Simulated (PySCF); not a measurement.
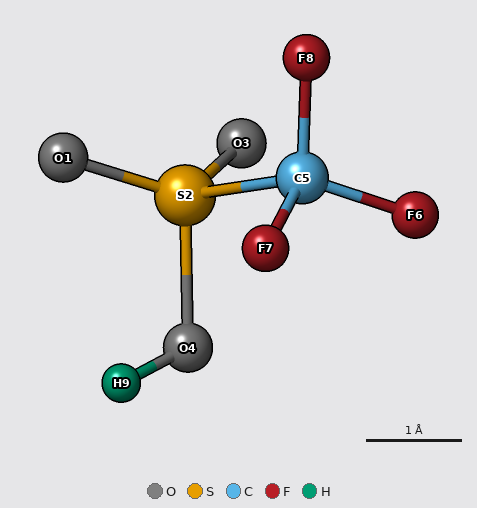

Fig. 1: The structure as given in the input (ball-and-stick view, seen at a tilt; atoms are numbered from 1 in the order of the input).

# Run report: CHF$_{3}$O$_{3}$S, NMR shielding calculation

The run: NMR shielding calculation of CHF$_{3}$O$_{3}$S. Method and program: GIAO wB97X-D/pcSseg-1 NMR shielding, non-relativistic, IEF-PCM chloroform (PySCF 2.14.0).

The geometry comes from this level: PBE0-D3(BJ)/def2-SVP. Figures and captions count atoms from 1; the log counts them from 0 in places.

**The input**
```
{"job": {"xc": "wB97X-D", "basis": "pcSseg-1", "solvent": "chloroform", "kind": "nmr", "pop": false}, "charge": 0, "multiplicity": 1}
O      0.845707     1.548419    -0.655072
S      0.592553     0.527982     0.336195
O      0.631651     0.744190     1.755440
O      1.520001    -0.747962     0.019184
C     -1.059519    -0.216103    -0.067483
F     -1.333394    -1.189871     0.773738
F     -1.025189    -0.692485    -1.301717
F     -1.979567     0.721573     0.017185
H      1.821319    -0.689749    -0.902649
```

The first line tells a small driver script what to run in PySCF; the rest is the geometry in Å.

Hardware: 1 CPU thread, shared host.

Launched with:
```bash
OMP_NUM_THREADS=1 python <driver script> task.json out
```

**The program's output**
```
coarse grid: 9848 points
cycle   1  E = -961.2263604468  dE =  2.387e+00  |g| = 1.613e+00  |ddm| = 3.056e+00
cycle   2  E = -960.8178632955  dE =  4.085e-01  |g| = 2.323e+00  |ddm| = 2.297e+00
cycle   3  E = -961.6958327951  dE = -8.780e-01  |g| = 1.233e-01  |ddm| = 1.352e+00
cycle   4  E = -961.6970235551  dE = -1.191e-03  |g| = 9.544e-02  |ddm| = 1.198e-01
cycle   5  E = -961.6984835928  dE = -1.460e-03  |g| = 9.927e-03  |ddm| = 5.260e-02
cycle   6  E = -961.6985039148  dE = -2.032e-05  |g| = 2.549e-03  |ddm| = 9.292e-03
cycle   7  E = -961.6985052285  dE = -1.314e-06  |g| = 1.091e-03  |ddm| = 2.843e-03
final grid: 96768 points
cycle   8  E = -961.7935021536  dE = -1.015e-04  |g| = 6.689e-03  |ddm| = 2.734e-02
cycle   9  E = -961.7935032903  dE = -1.137e-06  |g| = 6.531e-03  |ddm| = 7.057e-03
cycle  10  E = -961.7935089335  dE = -5.643e-06  |g| = 9.443e-04  |ddm| = 3.348e-03
cycle  11  E = -961.7935090807  dE = -1.472e-07  |g| = 4.004e-04  |ddm| = 8.284e-04
cycle  12  E = -961.7935091118  dE = -3.112e-08  |g| = 1.187e-04  |ddm| = 3.521e-04
cycle  13  E = -961.7935091145  dE = -2.726e-09  |g| = 3.312e-05  |ddm| = 1.036e-04
cycle  14  E = -961.7935091148  dE = -2.879e-10  |g| = 9.803e-06  |ddm| = 3.940e-05
```

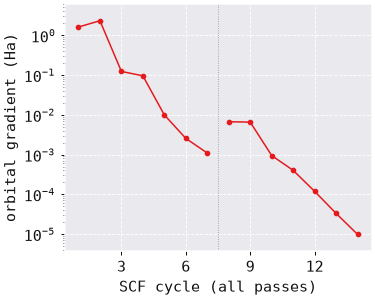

Fig. 2: Convergence of the self-consistent field: orbital gradient against the SCF cycle. The dotted line marks the change from a coarse to the final integration grid. The first 7 cycles use a coarse grid, the final grid takes over at cycle 8, and the field converges after 14 cycles in all.

```
converged SCF energy = -961.7935091148

GIAO shielding tensors (ppm)
atom      isotropic    diamagn.    paramagn.     s11        s22        s33       span
  0 O      108.968     399.680    -290.712     56.762    110.012    160.129    103.366
  1 S      179.335    1050.539    -871.203     22.199    127.465    388.343    366.145
  2 O      122.525     397.811    -275.287     81.168    125.947    160.459     79.291
  3 O      134.297     395.009    -260.713     48.304     69.918    284.668    236.364
  4 C       59.402     246.542    -187.139     49.889     62.612     65.705     15.816
  5 F      266.894     472.344    -205.450    208.098    244.190    348.394    140.295
  6 F      265.338     473.858    -208.521    203.968    238.918    353.126    149.158
  7 F      270.201     471.468    -201.267    209.405    252.641    348.558    139.154
  8 H       25.417      30.035      -4.617     19.993     21.111     35.149     15.156
```

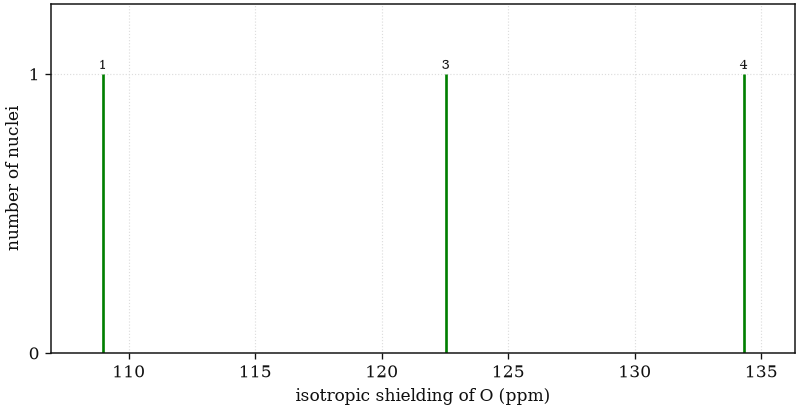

Fig. 3: Isotropic shieldings of the oxygen nuclei in this fixed geometry, labelled by atom number; shielding grows to the right, so chemical shift grows to the left. The least shielded is O1 (109.0 ppm), the most shielded O4 (134.3 ppm).

**Key numbers**

- outcome: converged
- total energy: −961.793509 hartree
- HOMO: −11.91 eV
- LUMO: 2.38 eV
- dipole moment: 3.27 D
- isotropic shielding, O: 109.0 to 134.3 ppm
- isotropic shielding, S: 179.3 ppm
- isotropic shielding, C: 59.4 ppm
- isotropic shielding, F: 265.3 to 270.2 ppm
- isotropic shielding, H: 25.4 ppm
- wall time: 17 s
- peak memory: 0.93 GiB

Hardware used: one thread of Arm Neoverse V1. The machine was shared with other jobs.
